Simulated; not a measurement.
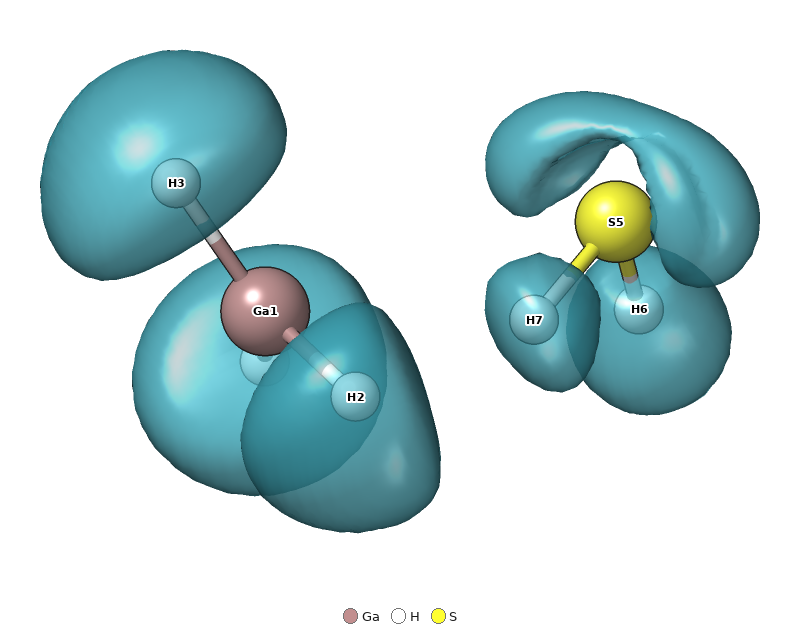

*GaH$_{3}$···H$_{2}$S. Isosurface of the ELF at 0.9 (cyan), seen from one side. Core shells and regions of very low density are left out.*

Not at a stationary point (largest force 0.7 eV/Å).

Method: RKS PBE0/def2-SVP.

Input

```
crystal:
  periodic: [false, false, false]
  atoms:
    - { symbol: Ga, position_ang: [0.0, 0.0, 0.0] }
    - { symbol: H, position_ang: [0.0, 0.0, 1.92] }
    - { symbol: H, position_ang: [1.3596, 0.0, -0.785] }
    - { symbol: H, position_ang: [-1.3596, 0.0, -0.785] }
    - { symbol: S, position_ang: [0.1074, -2.4365, 0.8104] }
    - { symbol: H, position_ang: [-0.6501, -3.2469, -0.0437] }
    - { symbol: H, position_ang: [0.0433, -0.9815, 1.9671] }
basis:
  gaussian: { orbitals: def2-SVP }
hamiltonian:
  xc: pbe0
relax:
  f_tol: 0.15
  max_steps: 25
  restrain:
    - { distance: [0, 4], at: 3.47, k: 30.0 }
    - { distance: [6, 1], at: 1.86, k: 30.0 }
    - { distance: [0, 1], at: 1.57, k: 30.0 }
    - { distance: [6, 4], at: 1.4, k: 30.0 }
output:
  orbitals: {}
```

Launched as:

```sh
dft run input.yaml --threads 1 --pin off --max-ram 2048MiB --backend cpu --events-out ev --progress --plain --runs-dir out
```

The fields are those of the run's last geometry, not of the input's.

Describe the localisation domains.

The surface consists of five regions around hydrogen nuclei and one region wrapped around S (its valence shell).

Values along some short contacts:
Ga1···H7 (2.70 Å): the ELF dips to about 0.10 between them. S–H (1.35 Å): the ELF climbs to about 1 towards the hydrogen, as it does in any bond to H.

Run time: the PBE0/def2-SVP relaxation behind this (7 atoms in its input) took 23 s on one thread of Arm Neoverse V1, with a peak memory of 0.17 GiB. The host was shared, so the time is rough. The program was a development build.
